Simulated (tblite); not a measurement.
# C3H10NO+ (SMILES COC(C)[NH3+]): IPEA1-xTB

Aim: the energy change on altering one bond length of C3H10NO+ at IPEA1-xTB, from 2 runs. 

The results are computed with tblite 0.8.0.

4 further runs of the same task are left out: 4 set aside as unsound or not needed.

## Step 1: The system as given

C3H10NO+: 15 atoms, total charge +1, spin state singlet. As SMILES, `COC(C)[NH3+]`. Geometry: relaxed at GFN2-xTB. This is one conformer, not always the lowest.

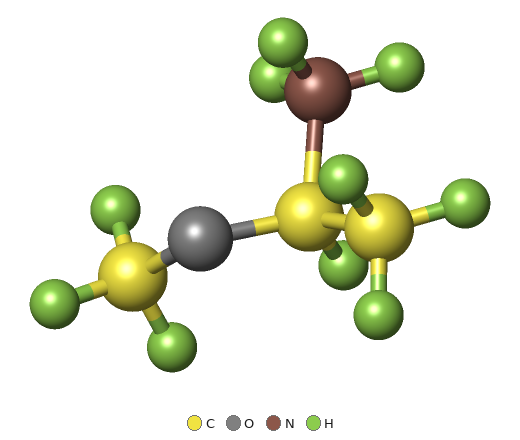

The structure, seen from a chosen angle (carbon yellow, oxygen grey, nitrogen brown, hydrogen green).

## Step 2: Energy and gradient at IPEA1-xTB

Input file xtb_job.py:

```python
import json
import numpy as np
from tblite.interface import Calculator

symbols = ["C", "O", "C", "C", "N", "H", "H", "H", "H", "H", "H", "H", "H", "H", "H"]
numbers = np.array([6, 8, 6, 6, 7, 1, 1, 1, 1, 1, 1, 1, 1, 1, 1])
positions = np.array([  # bohr
    [0.777887, 0.551214, 3.833291],
    [0.901494, -0.887567, 1.559251],
    [-0.644416, -0.212481, -0.361996],
    [-1.176298, -2.433986, -2.083933],
    [0.781572, 1.834867, -2.002448],
    [1.605322, 2.430717, 3.600930],
    [1.877632, -0.499606, 5.214699],
    [-1.168777, 0.718852, 4.495847],
    [-2.387404, 0.731513, 0.265960],
    [-2.275476, -1.877745, -3.723951],
    [0.579655, -3.321194, -2.671676],
    [-2.252119, -3.834708, -1.035551],
    [2.474011, 1.054902, -2.557461],
    [1.152242, 3.427774, -0.959206],
    [-0.245343, 2.317466, -3.573756],
])

xtb = Calculator("IPEA1-xTB", numbers, positions, charge=1, uhf=0)
xtb.set("accuracy", 0.1)
xtb.add("spin-polarization", 1.0)
result = xtb.singlepoint()

print(f"Total energy: {result.get('energy') * 27.211386:.8f} eV")
eps = np.atleast_2d(result.get("orbital-energies")) * 27.211386
occ = np.atleast_2d(result.get("orbital-occupations"))
filled = occ.sum(axis=0) if eps.shape[0] == 1 else occ[0]
homo = np.nonzero(filled > 0.5)[0].max()
print(f"HOMO {eps[0, homo]:.4f} eV")
if homo + 1 < eps.shape[1]:
    print(f"LUMO {eps[0, homo + 1]:.4f} eV, gap {eps[0, homo + 1] - eps[0, homo]:.4f} eV")
mu = result.get("dipole") * 2.541746
print(f"|mu|: {np.linalg.norm(mu):.4f} D, components " + " ".join(f"{c:.4f}" for c in mu))
q = result.get("charges")
g = result.get("gradient")
print("atom     charge      dE/dx        dE/dy        dE/dz   (Eh/bohr)")
for i, s in enumerate(symbols):
    print(f"{s:<2}{i + 1:<3} {q[i]:9.4f} {g[i, 0]:12.7f} {g[i, 1]:12.7f} {g[i, 2]:12.7f}")
print(f"gradient norm {np.linalg.norm(g):.6f} Eh/bohr")
out = {k: np.asarray(result.get(k)).tolist() for k in ("energy", "gradient", "charges", "dipole", "orbital-energies", "orbital-occupations")}
out.update(symbols=symbols, positions=(positions * 0.529177210903).tolist())
json.dump(out, open("results.json", "w"))
```

Started as:

```
python xtb_job.py
```

The log of the run:

```text
------------------------------------------------------------
  cycle        total energy    energy error   density error
------------------------------------------------------------
      1     -20.89720371210  -2.1184087E+01   3.2586245E-01
      2     -21.00736232103  -1.1015861E-01   1.7683127E-01
      3     -20.94198955654   6.5372764E-02   1.0702162E-01
      4     -21.05314554689  -1.1115599E-01   1.3538381E-02
      5     -21.05440450258  -1.2589557E-03   2.1132778E-03
      6     -21.05443880545  -3.4302869E-05   8.3768461E-04
      7     -21.05444374904  -4.9435867E-06   1.8808542E-04
      8     -21.05444406424  -3.1520884E-07   8.5115781E-05
      9     -21.05444407902  -1.4776241E-08   2.7514037E-05
     10     -21.05444408524  -6.2207235E-09   9.7946598E-06
     11     -21.05444408599  -7.4766149E-10   3.2977261E-06
     12     -21.05444408615  -1.6057911E-10   4.1605130E-07
------------------------------------------------------------

 total:                                   0.022 sec
Total energy: -572.92060504 eV
HOMO -16.2661 eV
LUMO -11.6968 eV, gap 4.5693 eV
|mu|: 6.0834 D, components 0.4898 4.7384 -3.7835
atom     charge      dE/dx        dE/dy        dE/dz   (Eh/bohr)
C 1      0.0244   -0.0031515    0.0033236    0.0028481
O 2     -0.2321   -0.0034641    0.0003409   -0.0070905
C 3      0.1385   -0.0032778   -0.0207055    0.0209845
C 4     -0.0597   -0.0020790    0.0043069   -0.0043981
N 5     -0.1468    0.0039372    0.0117339   -0.0096975
H 6      0.0608    0.0010718   -0.0007043    0.0021334
H 7      0.0802   -0.0009335    0.0004927   -0.0019279
H 8      0.0685    0.0017835   -0.0010605    0.0003984
H 9      0.1071   -0.0026422   -0.0013115    0.0018883
H 10     0.0729    0.0003461   -0.0042326    0.0024381
H 11     0.0693   -0.0036007   -0.0006812    0.0029224
H 12     0.0745    0.0031117    0.0014431   -0.0032983
H 13     0.2462    0.0085460   -0.0040344   -0.0025320
H 14     0.2448    0.0029589    0.0081878    0.0021527
H 15     0.2513   -0.0026066    0.0029012   -0.0068216
gradient norm 0.039937 Eh/bohr
```

Run time: 0.33 s. Hardware: 1 thread of Intel Xeon at 2.50GHz (Skylake/Cascade Lake), shared host.

## Step 3: The distorted shape

Input file run.py:

```python
import json
import numpy as np
from tblite.interface import Calculator
from tblite.interface import symbols_to_numbers

geometry = """
C      0.324356     0.375091     1.918851
O      0.389766    -0.386279     0.715481
C     -0.428294    -0.029039    -0.301199
C     -0.709754    -1.204609    -1.212409
N      0.326306     1.054371    -1.169289
H      0.762216     1.369681     1.795891
H      0.993600    -0.264380     2.759500
H     -0.705774     0.463801     2.269461
H     -1.350644     0.470501     0.031101
H     -1.291414    -0.910259    -2.080269
H      0.219456    -1.674099    -1.523429
H     -1.279054    -1.945839    -0.657629
H      1.221906     0.641631    -1.462989
H      0.522456     1.897301    -0.617229
H     -0.217114     1.309751    -2.000789
"""
lines = [l.split() for l in geometry.strip().splitlines()]
symbols = [l[0] for l in lines]
numbers = np.array(symbols_to_numbers(symbols))
positions = np.array([l[1:4] for l in lines], float) / 0.5291772

tb = Calculator("IPEA1-xTB", numbers, positions, charge=1, uhf=0)
tb.set("verbosity", 0)
tb.set("accuracy", 0.1)
tb.add("spin-polarization", 1.0)
res = tb.singlepoint()

print(f"total energy: {res.get('energy'):.8f} Eh")
eps = np.atleast_2d(res.get("orbital-energies")) * 27.211386
occ = np.atleast_2d(res.get("orbital-occupations"))
filled = occ.sum(axis=0) if eps.shape[0] == 1 else occ[0]
homo = np.nonzero(filled > 0.5)[0].max()
print("  MO   occupation   energy/eV")
for i in range(max(0, homo - 4), min(eps.shape[1], homo + 5)):
    print(f"{i + 1:4d} {filled[i]:10.4f} {eps[0, i]:12.4f}")
mu = res.get("dipole") * 2.541746
print(f"|mu|: {np.linalg.norm(mu):.4f} D, components " + " ".join(f"{c:.4f}" for c in mu))
q = res.get("charges")
g = res.get("gradient")
print("atom     charge      dE/dx        dE/dy        dE/dz   (Eh/bohr)")
for i, s in enumerate(symbols):
    print(f"{s:<2}{i + 1:<3} {q[i]:9.4f} {g[i, 0]:12.7f} {g[i, 1]:12.7f} {g[i, 2]:12.7f}")
print(f"gradient norm {np.linalg.norm(g):.6f} Eh/bohr")
out = {k: np.asarray(res.get(k)).tolist() for k in ("energy", "gradient", "charges", "dipole", "orbital-energies", "orbital-occupations")}
out.update(symbols=symbols, positions=(positions * 0.529177210903).tolist())
json.dump(out, open("results.json", "w"))
```

Started as:

```
python run.py
```

The log of the run:

```text
total energy: -21.03873871 Eh
  MO   occupation   energy/eV
  12     1.0000     -18.2873
  13     1.0000     -18.1083
  14     1.0000     -17.7270
  15     1.0000     -17.1050
  16     1.0000     -16.2428
  17     0.0000     -11.6902
  18     0.0000      -9.1058
  19     0.0000      -7.7580
  20     0.0000      -5.9805
|mu|: 6.7630 D, components 0.0312 5.1736 -4.3556
atom     charge      dE/dx        dE/dy        dE/dz   (Eh/bohr)
C 1      0.0296   -0.0456548    0.0452064   -0.0481595
O 2     -0.2338   -0.0061294    0.0006225   -0.0128046
C 3      0.1388   -0.0030331   -0.0211013    0.0201157
C 4     -0.0596   -0.0021561    0.0043168   -0.0045557
N 5     -0.1467    0.0039768    0.0116163   -0.0096576
H 6      0.0603   -0.0009841    0.0025015   -0.0007592
H 7      0.0786    0.0488034   -0.0465927    0.0611062
H 8      0.0680   -0.0010721    0.0011886   -0.0019907
H 9      0.1069   -0.0025156   -0.0013887    0.0020085
H 10     0.0729    0.0003383   -0.0042815    0.0024189
H 11     0.0692   -0.0036094   -0.0006869    0.0028961
H 12     0.0742    0.0030924    0.0014276   -0.0033140
H 13     0.2459    0.0085669   -0.0040118   -0.0025820
H 14     0.2446    0.0029834    0.0082605    0.0021348
H 15     0.2513   -0.0026065    0.0029226   -0.0068570
gradient norm 0.128135 Eh/bohr
```

It took 0.37 s on 1 thread of Intel Xeon at 2.50GHz (Skylake/Cascade Lake), shared host.

## Step 4: Results

Level: IPEA1-xTB.

| quantity | value |
| --- | --- |
| first shape: total energy | -21.05444 Eh |
| first shape: HOMO energy | -16.27 eV |
| first shape: LUMO energy | -11.70 eV |
| first shape: HOMO–LUMO gap | 4.57 eV |
| first shape: largest force on an atom | 1.525 eV/Å |
| distorted shape: total energy | -21.03874 Eh |
| distorted shape: HOMO energy | -16.24 eV |
| distorted shape: LUMO energy | -11.69 eV |
| distorted shape: HOMO–LUMO gap | 4.55 eV |
| distorted shape: largest force on an atom | 4.681 eV/Å |
| energy change with the C1–H7 bond stretched from 1.087 to 1.250 Å | 0.427 eV |

**Reading.** With the C1–H7 bond stretched from 1.087 to 1.250 Å the energy rises by 0.43 eV (9.9 kcal/mol). The first shape isn't relaxed at this level, so the change isn't measured from a minimum. The largest force (first shape) is 1.53 eV/Å: the shape isn't a stationary point for this species at this level.
